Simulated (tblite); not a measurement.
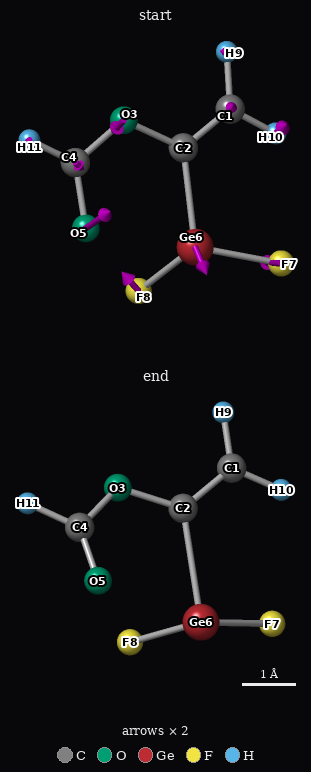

The structure of C$_{3}$H$_{3}$F$_{2}$GeO$_{2}$ (multiplicity 2) before (top) and after (bottom) a relaxation, at one scale. The purple arrows give the displacements, magnified 2 times.

The picture is a ball-and-stick view, seen at a tilt.

Method: GFN2-xTB geometry optimisation, gas phase (tblite). 

Q: Summarise the run.

A: The largest move after the best rigid fit is that of O5, 0.56 Å. Largest moves by element: O 0.56 Å, F 0.53 Å, H 0.44 Å, Ge 0.35 Å, C 0.13 Å. Among the contacts that change: C2–Ge6 1.905 → 2.202 Å, O5–Ge6 2.447 → 2.605 Å, Ge6–F7 1.758 → 1.850 Å, Ge6–F8 1.754 → 1.827 Å. Among the angles between lasting bonds that change: C2–Ge6–F8 113.4° → 92.2°, C2–Ge6–F7 106.4° → 94.2°, O3–C4–H11 121.1° → 109.5°. Among other motions, groups turn about C2–Ge6 by about 25°. The energy falls by 24.8 kcal/mol in 99 geometry steps. Cost: 0.43 s on 1 thread of Arm Neoverse V2, with other jobs on the host.
